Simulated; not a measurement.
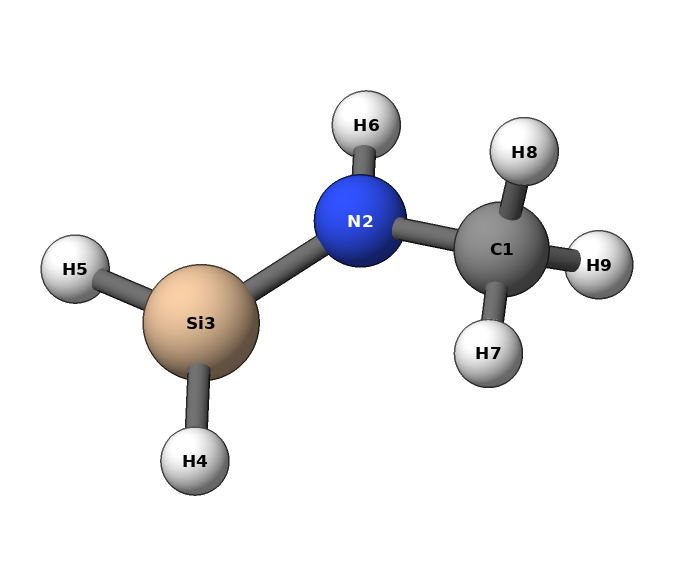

The questions are on Mulliken charges. State: charge +1, singlet. The geometry was computed by an optimisation with PBE0-D4/def2-TZVP. No frequency run is at hand to confirm it as a minimum. Level of theory: RKS PBE0-D4/def2-TZVP.

Which atom carries the highest charge (most positive or least negative)?

Answer. Si3 (0.48 e).

And the lowest?

Answer. N2 (−0.29 e).

Give the Mulliken charges atom by atom.

```tsv
atom	value (e)
C1	−0.28
N2	−0.29
Si3	0.48
H4	0.13
H5	0.13
H6	0.29
H7	0.16
H8	0.19
H9	0.19
```

Mulliken values depend strongly on the basis set and can even reverse the polarity of a bond.

Cost: a run of the PBE0-D4/def2-TZVP calculation behind this (9 atoms in its input) took 38 s (wall time) on 2 threads of AMD EPYC. The host was shared, and the program was a development build.
